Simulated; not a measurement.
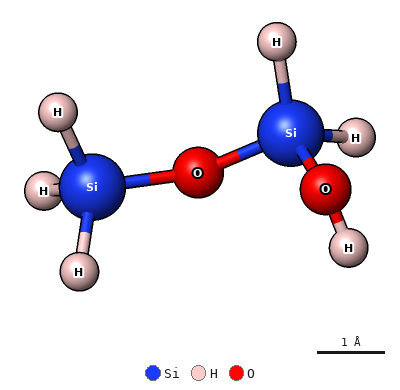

Si₂H₆O₂, before the relaxation. Style: ball-and-stick. Shown at a tilt.

It is one of the separated products of a reaction.

Theory: RKS PBE0-D4/def2-TZVP.

Input file:
```yaml
crystal:
  periodic: [false, false, false]
  atoms:
    - {symbol: Si, position_ang: [-1.211646, -0.100863, 0.893148]}
    - {symbol: H, position_ang: [-0.659390, -0.264671, 2.259002]}
    - {symbol: H, position_ang: [-2.280096, 0.919782, 0.827440]}
    - {symbol: O, position_ang: [-1.914054, -1.486519, 0.373442]}
    - {symbol: O, position_ang: [0.044076, 0.347967, -0.048119]}
    - {symbol: Si, position_ang: [0.452090, 0.869477, -1.547535]}
    - {symbol: H, position_ang: [-1.436680, -2.309371, 0.486742]}
    - {symbol: H, position_ang: [1.713065, 1.642591, -1.441580]}
    - {symbol: H, position_ang: [0.657816, -0.292848, -2.448790]}
    - {symbol: H, position_ang: [-0.621701, 1.735667, -2.101419]}
basis:
  gaussian: {orbitals: def2-TZVP}
hamiltonian: {xc: pbe0, dispersion: d4}
relax: {f_tol: 0.005, max_steps: 200}
```

Launched with:
```bash
dft run in.yaml --threads 4 --pin off --events-out ev --progress --plain --max-ram 9574MiB
```

> Predict the outcome.

H9 moves most after the best rigid fit: 0.026 Å. By element the largest moves are H 0.026 Å, O 0.019 Å, Si 0.005 Å. Over 6 geometry steps the energy falls by 0.02 kJ/mol. Largest force component: 0.049 eV/Å at the start, 0.0041 eV/Å at the end. Cost: 17 s on 4 threads of Arm Neoverse V1 (shared host).

Step by step:

| step | E − E(0), kJ/mol | largest force component, eV/Å |
| --- | --- | --- |
| 0 | 0.00 | 0.0485 |
| 1 | -0.01 | 0.0256 |
| 2 | -0.01 | 0.0076 |
| 3 | -0.01 | 0.0068 |
| 4 | -0.02 | 0.0192 |
| 5 | -0.02 | 0.0120 |
| 6 | -0.02 | 0.0041 |

Final geometry:

```xyz
10

Si   -1.2122   -0.1023    0.8958
H    -0.6443   -0.2737    2.2545
H    -2.2793    0.9211    0.8498
O    -1.9269   -1.4844    0.3816
O     0.0301    0.3457   -0.0605
Si    0.4543    0.8704   -1.5522
H    -1.4502   -2.3084    0.4891
H     1.7059    1.6568   -1.4314
H     0.6842   -0.2905   -2.4498
H    -0.6180    1.7265   -2.1245
```
